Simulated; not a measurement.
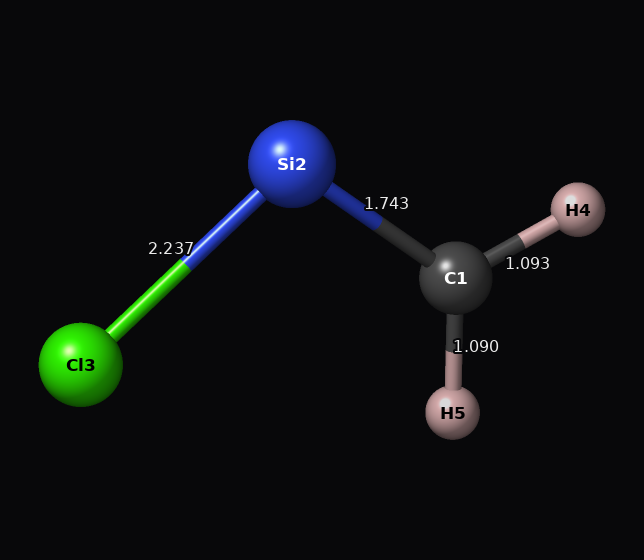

Bond lengths are marked in Å; every bond is drawn as one stick. State: charge −1, singlet. The computed structure is the end point of a PBE0-D4/def2-TZVPD optimisation. No frequency run is at hand to confirm it as a minimum.

Q: Which of the marked bonds are single, double, triple or aromatic?

A: C1–Si2 double; C1–H4 single; C1–H5 single; Si2–Cl3 single. This is one Lewis structure.

Q: Write the SMILES.

A: C=[Si-]Cl

Time and hardware: the PBE0-D4/def2-TZVPD relaxation behind this (5 atoms in its input) took 23 s (wall time) on 2 threads of Arm Neoverse V1. The host was shared with other jobs. The program was a development build.
